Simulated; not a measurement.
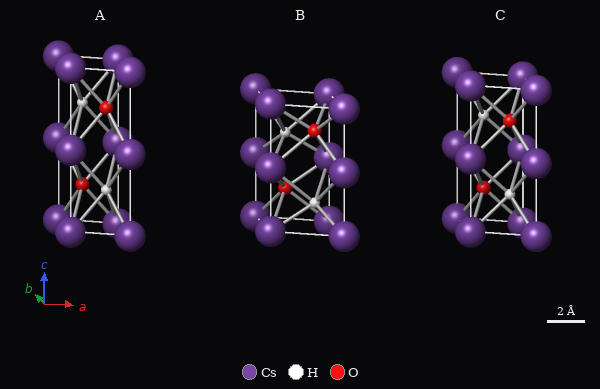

3 geometries from one relaxation of solid CsHO (built on the YbCuGe type) (coarse preliminary run), in shuffled order. The picture is a ball-and-stick view of the cell of the calculation, seen slightly off an axis.

Case: YbCuGe type (P6_3mc, No. 186).

Computed with DFT PBE, scalar-relativistic, plane waves, PAW. Set-up: plane-wave cutoff 420 eV; k-point mesh 6 × 6 × 4; occupations gaussian; smearing width 0.1 eV; no spin polarisation; cell and atoms relaxed; force threshold 0.04 eV/Å; at most 70 steps.

### Put them in the order of the run, from the start to the converged end.

B, C, A. They are steps 0, 3, 10, at +346 meV per atom, +106 meV per atom relative to the last. The largest moves relative to the cell, 0.31 Å, are those of H atoms. By element the largest moves are H 0.31 Å, O 0.27 Å, Cs 0.04 Å. Cell: a = b 4.245 → 3.434 Å (−19.1 %), c 7.092 → 9.118 Å (+28.6 %). Volume −15.9 %. Some distances before and after: Cs–Cs 3.546 → 4.559 Å, Cs–Cs 4.245 → 3.434 Å, Cs–H 3.191 → 3.023 Å, Cs–H 2.875 → 3.020 Å. Among the angles between lasting bonds that change: Cs–H–Cs 71.3° → 98.0°, Cs–O–Cs 71.6° → 98.0°, Cs–H–Cs 95.2° → 69.3°. The space group (tolerance 0.01 Å) goes from P6_3mc (No. 186) to P6_3/mmc (No. 194). After 8 accepted moves (10 points after the start) the energy has fallen by 346 meV per atom. Largest force component: 0.48 eV/Å at the start, 0.0074 eV/Å at the end. The pressure goes from −0.18 to 0.18 GPa. At 2 points the geometry stayed and the basis and grid were re-selected for the new cell (energy shift of 30.1 meV per atom at most each time). The run took 58 s on 1 thread of Arm Neoverse V2 (shared host), peak memory 0.35 GiB.
